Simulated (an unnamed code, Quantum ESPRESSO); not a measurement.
## BN [001], zinc blende: uniaxial strain and lateral response

The c axis is held at a set length while the cell relaxes sideways. How do the lateral strain and the stress follow? The strained cell has c along the load; unstrained it is a = 2.5492 Å, b = 2.5492 Å, c = 3.6052 Å, α = 90.00°, β = 90.00°, γ = 90.00°, with 4 atoms.

Calculated with the unnamed code, PBEsol, PAW files of the set soft_1, cutoff 600 eV, Fermi–Dirac smearing 0.02 eV, k-mesh 11×11×8, no spin polarisation, no spin-orbit coupling.

Relaxed positions at 0 %:

```csv
atom,x,y,z
N,0.5000,0.0000,0.7500
N,0.0000,0.5000,0.2500
B,0.0000,0.0000,0.0000
B,0.5000,0.5000,0.5000
```

```
ε_c (%)   a (Å)   c (Å)  ε_a (%)  σ (GPa, tension positive)
     −3  2.5650  3.4970    0.621                     −21.56
     −2  2.5594  3.5330    0.400                     −14.44
      0  2.5492  3.6052    0.000                      −0.01
      1  2.5447  3.6412   −0.178                       7.25
      2  2.5404  3.6772   −0.346                      14.51
      3  2.5365  3.7133   −0.501                      21.76
```

**Question.** Fit both responses and give the free strain and the stress at −1 %, a row left out above.

Least squares with y = y0 + y1 ε + y2 ε² (ε in %) gives ε_a = 0.001 + (−0.1868) ε + (0.0066) ε² and σ = 0.00 + (7.226) ε + (0.011) ε² GPa. The linear terms put the ratio of free to applied strain at −0.187 and the Young modulus at 723 GPa.

At −1 % the free strain comes out as 0.194 %. The run itself gives 0.194 %, so the estimate misses by 0.000 %, a rounding's worth.

The stress comes out as −7.22 GPa. The run itself gives −7.24 GPa, so the estimate misses by 0.02 GPa; the fitted rows themselves lie up to 0.03 GPa off the law.

Along a cube axis ν = C12/(C11 + C12) and Y = (C11 − C12)(C11 + 2C12)/(C11 + C12), so C11 = Y(1 − ν)/[(1 + ν)(1 − 2ν)] = 790 GPa and C12 = 182 GPa.

The same fit over all rows at other levels or in other programs gives the strain ratio = −0.187 with PBEsol (Quantum ESPRESSO, GBRV).

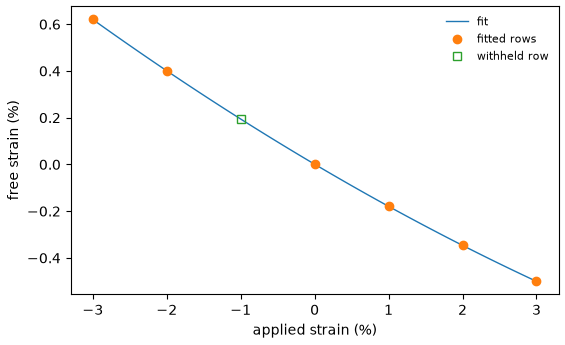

The fitted law, the rows behind it and the withheld row.

Measured cost of this study's runs, whether or not they are used above (PBEsol, BN), on shared hosts:

| program | run | atoms | k-mesh | cutoff | hardware | runs | wall time |
| --- | --- | --- | --- | --- | --- | --- | --- |
| unnamed code | cell relaxation | 2 | 13×13×13 | 600 eV | 4 threads of Arm Neoverse V1 | 1 | 1.8 s |
| unnamed code | cell relaxation and bands | 4 | 11×11×8 | 600 eV | 4 threads of Arm Neoverse V1 | 7 | 4.9 to 7.9 s each |

[Logs are printed without paths, hosts, clocks, repeated set-up lines and the standing remarks that a program may print on its own settings, such as how far it seeks lower states.]

[This study's Quantum ESPRESSO runs used version 7.5.]
